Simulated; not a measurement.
**1T-VClI bilayer (AA) in a perpendicular field**

Wanted: the out-of-plane response of the 1T-VClI bilayer (AA). A positive field points along +c.

Method: plane-wave DFT, PBE+U-D3(BJ), built-in PAW.

**1. The structure**

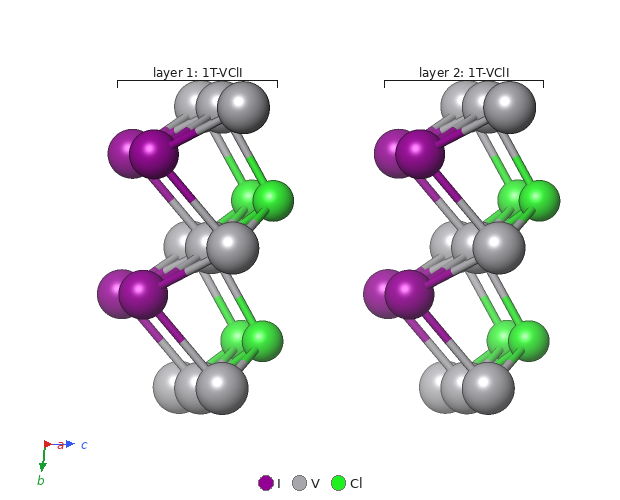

The cell as given, from the side, with the c axis across the page (iodine purple, vanadium grey, chlorine green). 2×2×1 cells are drawn. Some periodic images of atoms are drawn too.

The cell holds 6 atoms: 2 I, 2 V and 2 Cl. Its edges and angles: a = 3.783 Å, b = 3.783 Å, c = 49.611 Å, α = 90.0°, β = 90.0°, γ = 120.0°. Regions: layer 1: 1T-VClI, 3 atoms (1 I, 1 V and 1 Cl); layer 2: 1T-VClI, 3 atoms (1 I, 1 V and 1 Cl). Vacuum lies along c.

As a file:

```cif
data_structure
_symmetry_space_group_name_H-M 'P 1'
_symmetry_Int_Tables_number 1
_cell_length_a 3.7826
_cell_length_b 3.7826
_cell_length_c 49.6111
_cell_angle_alpha 90.000
_cell_angle_beta 90.000
_cell_angle_gamma 120.000
_cell_volume 614.73
loop_
_atom_site_label
_atom_site_type_symbol
_atom_site_fract_x
_atom_site_fract_y
_atom_site_fract_z
_atom_site_occupancy
I1 I 0.66667 0.33333 0.40616 1
V2 V 0.00000 0.00000 0.44349 1
Cl3 Cl 0.33333 0.66667 0.46775 1
I4 I 0.66667 0.33333 0.53225 1
V5 V 0.00000 0.00000 0.56958 1
Cl6 Cl 0.33333 0.66667 0.59384 1
```

**2. Relaxation**

The starting cell is a guess, so the in-plane lattice and the atoms are relaxed first, with the slab cut off from its images along the normal.

input.yaml

```yaml
crystal:
  lattice:
    - [3.7825655, 0.0, 0.0]
    - [-1.89128275, 3.2757978145, 0.0]
    - [0.0, 0.0, 49.6111348629]
  atoms:
    - { symbol: I, position: [0.6666666667, 0.3333333333, 0.4061588201] }
    - { symbol: V, position: [0.0, 0.0, 0.443491658], spin: 1.0 }
    - { symbol: Cl, position: [0.3333333333, 0.6666666667, 0.4677491756] }
    - { symbol: I, position: [0.6666666667, 0.3333333333, 0.5322508244] }
    - { symbol: V, position: [0.0, 0.0, 0.5695836623], spin: -1.0 }
    - { symbol: Cl, position: [0.3333333333, 0.6666666667, 0.5938411799] }
  periodic: [true, true, false]
magnetization:
  spin_polarized: true
kpoints:
  mp_grid: { grid: [12, 12, 1] }
hamiltonian:
  xc: pbe
  dispersion: d3bj
  hubbard: { sites: [{ species: V, l: d, u_eff: 4.0 }] }
scf:
  occupations: { method: fermi_dirac, width: 0.05 }
  convergence: { dr2_threshold: 1.0e-09 }
relax:
  f_tol: 0.004
  max_steps: 90
  cell: {}
output:
  write_potential: true
  write_density: true
  volumetric_format: npy
```

The run is started by

```sh
$ dft run input.yaml --threads 8 --pin off --max-ram 12288MiB --backend cpu --events-out ev --progress --plain --runs-dir out
```

Numbers of over 12 decimals in the logs are rounded to 6 here.

Output:

```text
Warning: relax.cell: scf.convergence.dr2_threshold = 1e-9 eV is looser than the 1.60892446929e-10 eV advised for a relaxation that steers and ends on the stress (1e-10 eV for each atom of the cell: 6, times the square of relax.cell.stress_2d_tol = 0.05 N/m over 19.3 Å (the atoms' height at the walk's start and 5 Å past either face), 2.589e-2 GPa, over a crystal's default 0.05). What an SCF threshold leaves in a stress goes as its square root, and in the free energy as the threshold itself, and one threshold admits the most on a small cell: [figures from the program's tests cut] Set scf.convergence.dr2_threshold to 1.60892446929e-10 eV or tighter. [rest of the remark cut]
I: projections on atomic orbitals take those of the free atom [Kr] 4d10 5s2 5p5, of charge +0.00 (hamiltonian.pseudopotentials.projection_atoms); the dataset's partial waves leave at most 9.4e-6 of an orbital's norm unspanned inside its sphere
V: projections on atomic orbitals take those of the free atom [Ne] 3s2 3p6 3d3 4s2, of charge +0.00 (hamiltonian.pseudopotentials.projection_atoms); the dataset's partial waves leave at most 5.8e-7 of an orbital's norm unspanned inside its sphere
Cl: projections on atomic orbitals take those of the free atom [Ne] 3s2 3p5, of charge +0.00 (hamiltonian.pseudopotentials.projection_atoms); the dataset's partial waves leave at most 2.1e-7 of an orbital's norm unspanned inside its sphere
Engine: dft, aarch64-unknown-linux-gnu
Pseudopotentials: kind: paw
Pseudopotential: I, paw, valence charge 17, recommended cutoff 420 eV (normal), I.paw
Pseudopotential: V, paw, valence charge 13, recommended cutoff 420 eV (normal), V.paw
Pseudopotential: Cl, paw, valence charge 7, recommended cutoff 420 eV (normal), Cl.paw
Functional definition: PBE
  parameter kappa = 0.804
  parameter beta = 0.066725
  exchange = pbe_x(kappa = kappa, mu = beta*pi^2/3)
  correlation = pbe_c(beta = beta)
Crystal: 6 atoms, lattice volume = 614.728 Å³
Basis set: ecut = 420 eV, 12081 PW (Γ), exchange–correlation on 54×54×720 points (8 copies of the dense FFT grid, shifted against one another)
Bands: 46, of which v1, the nominal top of the filled ones, is band 37 counted from 1 (36 counted from 0)
Symmetry: 6 space group operations
Space group: P3m1 (ITA 156), of the structure as read, at distance tolerance 8.5e-5 Å
Magnetic group: BNS 156.49 (UNI 1279), of the structure as read, at distance tolerance 8.5e-5 Å
k-points: 19 of 144 (time reversal used)
Non-local potential: I, projectors of the file, l = 0: 2, l = 1: 2, l = 2: 2, l = 3: 2
Non-local potential: V, projectors of the file, l = 0: 3, l = 1: 2, l = 2: 3, l = 3: 1
Non-local potential: Cl, projectors of the file, l = 0: 2, l = 1: 2, l = 2: 2
PAW form: soft (Blöchl's): semilocal exchange-correlation on the pseudo side does not see the compensation charge
PAW one-centre angular grid: I, 590 points (default); XC on 64 Gauss nodes
PAW one-centre angular grid: V, 590 points (default); XC on 64 Gauss nodes
PAW one-centre angular grid: Cl, 110 points (default); XC on 64 Gauss nodes
Initial density: superposition of atomic densities (neutral atoms: chi_scale 0, normalization atom)
Starting moments: Σ|m| = 2 μB on 2 of 6 sites
Starting magnetic order: compensated ferrimagnet; no operation exchanges its spin sublattices
Initial wavefunctions: pseudopotential atomic-orbital guess
Functional: x = pbe(κ = 0.804, μ = 0.219515), c = pbe(β = 0.066725)
SCF iter   1: F=—  HF=-23006.221223 eV  |F-HF|=—  |Δ(HF+E_count)|=         —  Δρ=3.31e-2 (↑3.31e-2 ↓3.31e-2)  dr2=3.14e0  dr2_m=5.68e0  M=0.000 μB ∫|m|=6.184 μB  β_m=1.00  ethr=3.10e-3  ⟨swp⟩=19.3  Hψ=11485  notcnv=0
preconditioner: auto → Resta (q_TF=auto, 1.917 Å⁻¹)  ε∞=2.3  [insulator: Δε(μ)=0.474 eV  Ē_g=8.032 eV  σ=0.050 eV  W_gap=0.98  n_scr=30 (ndim 8)  ℏωp=9.2 eV  f_vac=0.736  D(μ)=0.16/eV (n_scr^D=2)  ε∞_Penn≈2.3  vacuum switching on, ρ_ref=4.7e-3 e/Å³]
spin=Collinear: Resta preconditioning applied to the charge; magnetization (m = ρ↑ − ρ↓) channel mixes plain (no charge-response kernel on spin).
SCF iter   2: F=—  HF=-23009.245101 eV  |F-HF|=—  |Δ(HF+E_count)|=    3.02e0  Δρ=6.67e-3 (↑6.66e-3 ↓6.67e-3)  dr2=4.89e-1  dr2_m=3.09e-2  M=0.000 μB ∫|m|=6.361 μB  β_m=1.00  ethr=3.10e-3  ⟨swp⟩=4.8  Hψ=4392  notcnv=0
SCF iter   3: F=—  HF=-23011.058827 eV  |F-HF|=—  |Δ(HF+E_count)|=    1.81e0  Δρ=4.86e-3 (↑4.85e-3 ↓4.86e-3)  dr2=2.29e-1  dr2_m=1.09e-2  M=0.000 μB ∫|m|=6.435 μB  β_m=1.00  ethr=6.61e-4  ⟨swp⟩=3.6  Hψ=3274  notcnv=0  defer=39
SCF iter   4: F=—  HF=-23011.975682 eV  |F-HF|=—  |Δ(HF+E_count)|=   9.17e-1  Δρ=7.43e-4 (↑7.43e-4 ↓7.42e-4)  dr2=2.03e-2  dr2_m=1.83e-4  M=-0.000 μB ∫|m|=6.445 μB  β_m=1.00  ethr=3.09e-4  ⟨swp⟩=5.1  Hψ=3730  notcnv=0  defer=59
SCF iter   5: F=—  HF=-23012.464837 eV  |F-HF|=—  |Δ(HF+E_count)|=   4.89e-1  Δρ=7.95e-4 (↑7.93e-4 ↓7.95e-4)  dr2=7.19e-3  dr2_m=4.74e-4  M=0.000 μB ∫|m|=6.428 μB  β_m=1.00  ethr=2.74e-5  ⟨swp⟩=3.0  Hψ=4034  notcnv=0  defer=73
SCF iter   6: F=—  HF=-23012.713510 eV  |F-HF|=—  |Δ(HF+E_count)|=   2.49e-1  Δρ=2.50e-4 (↑2.50e-4 ↓2.49e-4)  dr2=1.33e-3  dr2_m=1.01e-4  M=0.000 μB ∫|m|=6.416 μB  β_m=1.00  ethr=9.71e-6  ⟨swp⟩=2.9  Hψ=3790  notcnv=0  defer=76
SCF iter   7: F=—  HF=-23012.841454 eV  |F-HF|=—  |Δ(HF+E_count)|=   1.28e-1  Δρ=1.24e-4 (↑1.24e-4 ↓1.24e-4)  dr2=2.90e-4  dr2_m=3.63e-5  M=0.000 μB ∫|m|=6.406 μB  β_m=0.30  ethr=1.79e-6  ⟨swp⟩=3.1  Hψ=4028  notcnv=0  defer=76
Mixer restart at iter 7: flushing history
spin-set hold released at iteration 7 (site moments contracting): the magnetisation degrees of freedom join the quasi-Newton model from the next iteration; the mixer history was flushed
SCF iter   8: F=—  HF=-23012.907298 eV  |F-HF|=—  |Δ(HF+E_count)|=   6.58e-2  Δρ=1.57e-4 (↑1.57e-4 ↓1.56e-4)  dr2=4.45e-4  dr2_m=7.49e-5  M=0.000 μB ∫|m|=6.399 μB  β_m=0.65  ethr=3.92e-7  ⟨swp⟩=3.2  Hψ=3856  notcnv=0  defer=75
SCF iter   9: F=—  HF=-23012.975217 eV  |F-HF|=—  |Δ(HF+E_count)|=   6.79e-2  Δρ=1.25e-4 (↑1.22e-4 ↓1.25e-4)  dr2=6.71e-4  dr2_m=4.34e-5  M=0.000 μB ∫|m|=6.377 μB  β_m=0.65  ethr=3.92e-7  ⟨swp⟩=4.0  Hψ=4517  notcnv=0  defer=80
Mixer restart at iter 9: flushing history
SCF iter  10: F=—  HF=-23009.757825 eV  |F-HF|=—  |Δ(HF+E_count)|=         —  Δρ=3.44e-4 (↑3.30e-4 ↓3.44e-4)  dr2=1.53e-3  dr2_m=2.90e-4  M=0.000 μB ∫|m|=6.411 μB  β_m=1.00  ethr=3.92e-7  ⟨swp⟩=5.9  Hψ=5562  notcnv=0  defer=90
Mixer restart at iter 10: flushing history
[...]
SCF iter  10: F=—  HF=-23013.166780 eV  |F-HF|=—  |Δ(HF+E_count)|=   1.05e-4  Δρ=3.12e-5 (↑2.96e-5 ↓3.12e-5)  dr2=1.34e-5  dr2_m=3.17e-6  M=0.000 μB ∫|m|=6.401 μB  β_m=0.91  ethr=4.95e-8  ⟨swp⟩=3.1  Hψ=3606  notcnv=0  defer=109
SCF iter  11: F=—  HF=-23013.166805 eV  |F-HF|=—  |Δ(HF+E_count)|=   2.53e-5  Δρ=2.55e-5 (↑2.17e-5 ↓2.55e-5)  dr2=1.92e-5  dr2_m=1.03e-6  M=0.000 μB ∫|m|=6.400 μB  β_m=0.83  ethr=1.81e-8  ⟨swp⟩=3.0  Hψ=3621  notcnv=0  defer=109
SCF iter  12: F=—  HF=-23013.166807 eV  |F-HF|=—  |Δ(HF+E_count)|=   1.95e-6  Δρ=9.15e-6 (↑9.15e-6 ↓6.26e-6)  dr2=1.00e-6  dr2_m=2.17e-7  M=0.000 μB ∫|m|=6.399 μB  β_m=0.87  ethr=1.81e-8  ⟨swp⟩=3.0  Hψ=3407  notcnv=0  defer=109
SCF iter  13: F=—  HF=-23013.166808 eV  |F-HF|=—  |Δ(HF+E_count)|=   7.12e-7  Δρ=5.27e-6 (↑3.91e-6 ↓5.27e-6)  dr2=7.44e-7  dr2_m=5.37e-8  M=0.000 μB ∫|m|=6.400 μB  β_m=0.81  ethr=1.36e-9  ⟨swp⟩=3.2  Hψ=3845  notcnv=0  defer=105
SCF iter  14: F=—  HF=-23013.166808 eV  |F-HF|=—  |Δ(HF+E_count)|=   4.36e-8  Δρ=3.05e-6 (↑3.05e-6 ↓1.66e-6)  dr2=2.05e-7  dr2_m=1.34e-8  M=0.000 μB ∫|m|=6.400 μB  β_m=0.68  ethr=1.00e-9  ⟨swp⟩=2.8  Hψ=2987  notcnv=0  defer=105
SCF iter  15: F=—  HF=-23013.166808 eV  |F-HF|=—  |Δ(HF+E_count)|=   1.76e-8  Δρ=9.93e-7 (↑9.93e-7 ↓6.65e-7)  dr2=1.01e-8  dr2_m=2.44e-9  M=0.000 μB ∫|m|=6.400 μB  β_m=0.76  ethr=2.77e-10  ⟨swp⟩=3.0  Hψ=2821  notcnv=0  defer=101
iter 16 met the thresholds in force, and the SCF goes on: an eigenvalue changes by 0.19 meV, over its tolerance of 0.06 meV (output.eigenvalues, Limitations)
SCF iter  16: F=-23013.166808 eV  HF=-23013.166808 eV  |F-HF|=3.97e-10  |Δ(HF+E_count)|=   1.66e-9  Δρ=2.93e-7 (↑2.93e-7 ↓2.22e-7)  dr2=9.23e-10  dr2_m=2.53e-10  M=0.000 μB ∫|m|=6.400 μB  β_m=0.76  ethr=1.35e-12  ⟨swp⟩=2.7  Hψ=6728  notcnv=0
iter 17 met the thresholds in force, and the SCF goes on: an eigenvalue changes by 0.13 meV, over its tolerance of 0.06 meV (output.eigenvalues, Limitations)
SCF iter  17: F=-23013.166808 eV  HF=-23013.166808 eV  |F-HF|=4.80e-10  |Δ(HF+E_count)|=  5.06e-10  Δρ=9.76e-8 (↑8.90e-8 ↓9.76e-8)  dr2=4.68e-10  dr2_m=7.23e-12  M=0.000 μB ∫|m|=6.400 μB  β_m=1.00  ethr=1.25e-12  ⟨swp⟩=1.9  Hψ=5255  notcnv=0
Mixer restart at iter 17: flushing history
SCF iter  18: F=-23013.166808 eV  HF=-23013.166808 eV  |F-HF|=7.14e-9  |Δ(HF+E_count)|=   1.29e-9  Δρ=3.22e-7 (↑2.38e-7 ↓3.22e-7)  dr2=7.78e-9  dr2_m=6.86e-11  M=0.000 μB ∫|m|=6.400 μB  β_m=1.00  ethr=1.00e-12  ⟨swp⟩=3.7  Hψ=3663  notcnv=0  defer=100  κ⁻¹=1.0e0(r=1)
SCF iter  19: F=-23013.166808 eV  HF=-23013.166808 eV  |F-HF|=8.73e-11  |Δ(HF+E_count)|=   1.38e-9  Δρ=3.22e-8 (↑3.06e-8 ↓3.22e-8)  dr2=9.66e-11  dr2_m=9.82e-13  M=0.000 μB ∫|m|=6.400 μB  ethr=1.00e-12  ⟨swp⟩=2.0  Hψ=5775  notcnv=0
SCF 1 converged in 19 iterations: F = -23013.166808 eV  dr2 = 9.66e-11
Symmetry: 2 space group operations
k-points: 43 of 144 (time reversal used)
Initial density: read from a saved state, or passed on in memory by an earlier SCF of this step, an earlier step, the calling program or the single point that the run made first
Initial wavefunctions: those read from a saved state, or passed on in memory by an earlier step or the calling program
iter 1 solved again at ethr=1.00e-12 eV; its pass at ethr=1.35e-6 eV (dr2=9.65e-11 eV) is discarded
SCF iter   1: F=—  HF=-23013.166808 eV  |F-HF|=—  |Δ(HF+E_count)|=         —  Δρ=3.18e-8 (↑3.10e-8 ↓3.18e-8)  dr2=9.60e-11  dr2_m=1.02e-12  M=0.000 μB ∫|m|=6.400 μB  ethr=1.00e-12  ⟨swp⟩=1.5  Hψ=24522  notcnv=0
preconditioner: auto → Resta (q_TF=auto, 1.894 Å⁻¹)  ε∞=1.9  [insulator: Δε(μ)=3.022 eV  Ē_g=9.384 eV  σ=0.050 eV  W_gap=1.00  n_scr=70 (ndim 8)  ℏωp=8.9 eV  f_vac=0.742  D(μ)=0.00/eV (n_scr^D=0)  ε∞_Penn≈1.9  vacuum switching on, ρ_ref=6.4e-3 e/Å³]
spin=Collinear: Resta preconditioning applied to the charge; magnetization (m = ρ↑ − ρ↓) channel mixes plain (no charge-response kernel on spin).
a single-point calculation of the run's input, under the relaxation's own `scf.mixing.negative_modes` where the relaxation goes by `scf.lower_state_search: light` itself or types `scf.max_iter`, was made at the relaxed geometry, from the atoms, in 20 SCF iterations in all. It converged -0.0 meV from the relaxation's final energy, with moments (-0.04, 2.59, -0.01, 0.04, -2.59, 0.02 Bohr magnetons, atom by atom), which does not count as lower, and the relaxation's result stands. No further magnetic order was relaxed to its end, and one can end lower (see `relax.adjacent_minimum`).
SCF converged after 8 iterations
Magnetization: 0.0000 μB (37.0000 up, 37.0000 down)
Absolute magnetization: 6.3994 μB (∫|ρ↑−ρ↓|, with the PAW one-centre terms)
Spin contamination: 3.0384 ħ² per cell (⟨S²⟩ above its minimum at these occupations)
Per-site moments (μB) at R_I (Å): [(-0.043996, 1.177616), (2.589518, 1.068878), (-0.014732, 1.068878), (0.043104, 1.176398), (-2.593922, 1.071655), (0.015524, 1.071655)]
Free energy (F): -23013.166808 eV
Harris-Foulkes:  -23013.166808 eV  (|F-HF|=3.22e-9)
Internal energy: -23013.166808 eV  (E = F + TS)
E sigma→0 (E₀):  -23013.166808 eV
Fermi energy:    -4.675362 eV
--- Per-component energies (eV) ---
  E_band       = -2196.790908
  E_kinetic    = 1365.139276
  E_local      = -325584.476248  (includes V_loc(G=0)·N_el)
  E_nonlocal   = -200.808212
  E_hartree    = 162146.883768
  E_xc         = -726.282533
  E_vxc        = -825.066887  (∫ρ·V_xc dr)
  E_hubbard    = 2.212518  (on-site DFT+U / exact-exchange correction)
  E_vhub       = -9.947255  (the Hubbard potential's part of the band-sum identity)
  E_paw        = -13185.992139  (= ΣΔE_a)
  E_vpaw       = -1235.400237  (= ΣTr[D̂ρ^β])
  E_aug_tail   = 0.000729  (compensation charges beyond the density's cutoff)
  E_ewald      = 153171.737754
  E_disp       = -1.581719  (pairwise vdW)
  E_smearing   = -0.000000  (= −TS)
  E_closure    = 0.000000  (closes the sum)
  Σ components = -23013.166808   (vs F -23013.166808, Δ=0.00e0)
--- Forces (eV/Å), atoms counted from 1 ---
  atom   1  I      0.00000000     0.00000000     0.00048769
  atom   2  V      0.00000000     0.00000000    -0.00031813
  atom   3  Cl    -0.00000000    -0.00000000    -0.00038142
  atom   4  I      0.00000000     0.00000000     0.00078227
  atom   5  V      0.00000000     0.00000000    -0.00057782
  atom   6  Cl     0.00000000    -0.00000000     0.00000579
  max |Σ_I F_I| component: 1.62e-6 eV/Å
--- 2D stress c σ (N/m, compression-positive) ---
        0.010359      -0.000000      -0.000000
       -0.000000       0.010359      -0.000000
       -0.000000      -0.000000       0.000000
  P = ½ c Tr σ = 0.0104 N/m
--- Band table (eV; the first three rows and the last of 38) ---
  k-point 0 ↑: bands = [... 33 lower, -6.5381, -6.5381, -6.1485, -6.1485, -2.8075, -2.8075, -2.2887, -1.3352, ... 5 higher]
  k-point 1 ↑: bands = [... 33 lower, -6.6132, -6.5648, -6.4432, -6.2177, -2.9486, -2.8198, -2.0640, -1.4544, ... 5 higher]
  k-point 2 ↑: bands = [... 33 lower, -7.0692, -6.7584, -6.6463, -6.3946, -3.1049, -2.8387, -1.5949, -1.4965, ... 5 higher]
  k-point 18 ↓: bands = [... 33 lower, -7.6624, -7.2799, -7.0135, -6.6878, -2.7113, -2.2575, -1.7156, -1.4328, ... 5 higher]
  the weakly bound empty levels are not read free of the cell's end (hubbard_term)
--- Relaxed structure (7 steps of the walk, 7 accepted, 1 SCFs on fresh bases) ---
  F+E_penalty+E_count = -23013.16680753 eV   max|allowed force component| = 7.825e-4 eV/Å   (the final SCF, on the basis selected at the relaxed cell)
  cell:  # Å, volume = 660.4060 Å³
    - [3.920582, 0, 0]
    - [-1.960291, 3.395324, 0]
    - [0, 0, 49.6111348629]
  atoms:
    - { symbol: I, position: [0.666667, 0.333333, 0.407723] }
    - { symbol: V, position: [-3.413196638548247e-19, 0, 0.442788] }
    - { symbol: Cl, position: [0.333333, 0.666667, 0.468211] }
    - { symbol: I, position: [0.666667, 0.333333, 0.532905] }
    - { symbol: V, position: [-8.301051274904185e-19, 0, 0.567873] }
    - { symbol: Cl, position: [0.333333, 0.666667, 0.593574] }
```

Wall time 6.5 min (8 threads of Arm Neoverse N1, shared host); peak memory 4.5 GiB; 51 min of CPU time.

The steps of the relaxation:

| step | energy less that of the first step (eV) | largest force component (eV/Å) | volume (Å³) |
| --- | --- | --- | --- |
| 1 | 0.0000 | 0.8859 | 614.73 |
| 2 | -0.1631 | 0.2583 | 644.16 |
| 3 | -0.1784 | 0.2069 | 654.57 |
| 4 | -0.1874 | 0.0895 | 660.88 |
| 5 | -0.1895 | 0.0083 | 660.72 |
| 6 | -0.1895 | 0.0046 | 660.45 |
| 7 | -0.1896 | 0.0006 | 660.41 |
| 8* | -0.1915 | 0.0008 | 660.41 |
| 8* | -0.1915 | 0.0008 | 660.41 |

Relaxation steps marked * repeat the geometry before them on a plane-wave basis chosen anew for their cell, so energy and pressure can jump there.

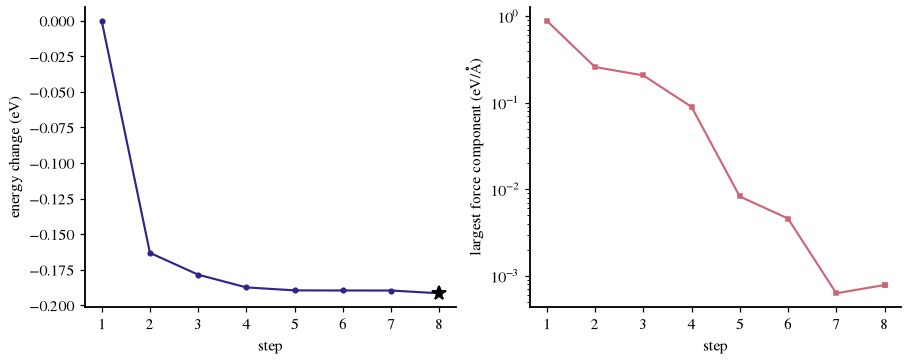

Energy and largest force along the relaxation. Stars mark steps on a basis chosen anew.

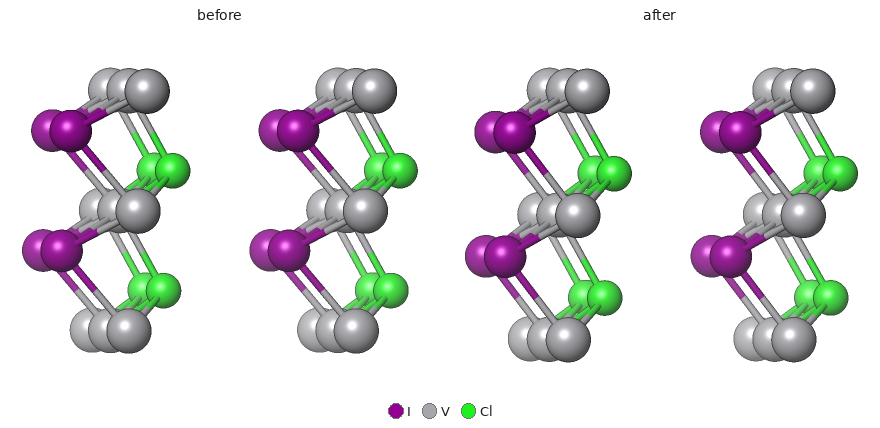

Before and after, at one scale.

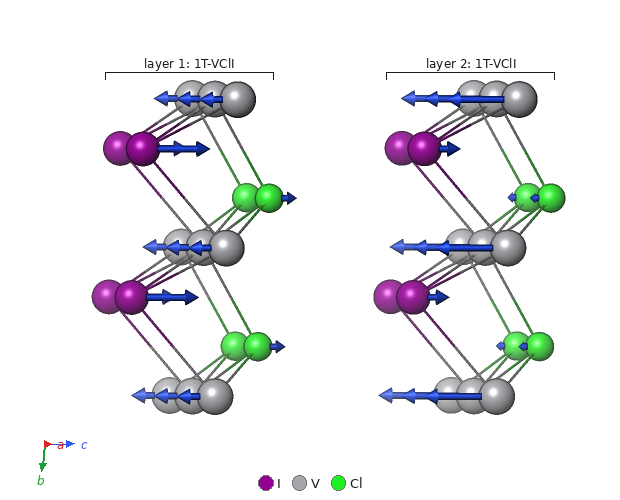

Displacements in the relaxation, exaggerated, measured against the changing cell; the longest in the cell stands for 0.08 Å. 2×2×1 cells are drawn. Some periodic images of atoms are drawn too.

```
cell as run  before  after  change
      a (Å)   3.783  3.921  +3.6 %
      b (Å)   3.783  3.921  +3.6 %
```

The atoms that moved most (Å, along periodic axes as changes of fractional coordinates times the final cell, across vacuum about the mean position):

```
atom     dx     dy      dz  length
  V5  0.000  0.000  -0.085   0.085
  I1  0.000  0.000   0.078   0.078
  V2  0.000  0.000  -0.035   0.035
  I4  0.000  0.000   0.032   0.032
 Cl3  0.000  0.000   0.023   0.023
 Cl6  0.000  0.000  -0.013   0.013
```

The relaxed structure:

```xyz
6
Lattice="3.9206 0.0000 0.0000 -1.9603 3.3953 0.0000 0.0000 0.0000 49.6111" Properties=species:S:1:pos:R:3
I     1.9603    1.1318   20.2276
V     0.0000    0.0000   21.9672
Cl    0.0000    2.2635   23.2285
I     1.9603    1.1318   26.4380
V     0.0000    0.0000   28.1728
Cl    0.0000    2.2635   29.4479
```

Numbers from this step:

```
site moments      : -0.04400, 2.590, -0.01473, 0.04310, -2.594, 0.01552 μB
gap on the k-mesh : 3.022 eV
```

Site moment by atom:

```csv
atom,site moment (μB)
I1,-0.04
V2,2.59
Cl3,-0.01
I4,0.04
V5,-2.59
Cl6,0.02
```

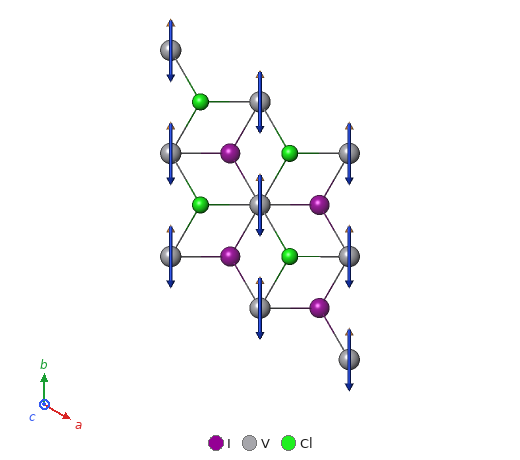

Site moment as arrows, the longest 2.59 μB. Up and down stand for the sign. Arrows give size and sign along the axis of quantisation, drawn up and down the page. The two directions have two colours. 2×2×1 cells are drawn. Some periodic images of atoms are drawn too.

The lattice constant a goes from 3.783 to 3.921 Å.

(Part 1 of 4 ends here.)

[Logs are printed without paths, hosts, clocks, repeated set-up lines and the standing remarks that a program may print on its own settings, such as how far it seeks lower states.]

[Hosts, paths, dates, database ids (printed as entryN), source tags and the programs' standing remarks are cut or masked in the printed files.]

[Maps of the electrostatic potential energy from the program leave out the sawtooth potential of an applied field or a dipole correction, so their vacuum need not be flat; planar profiles and work functions include it.]
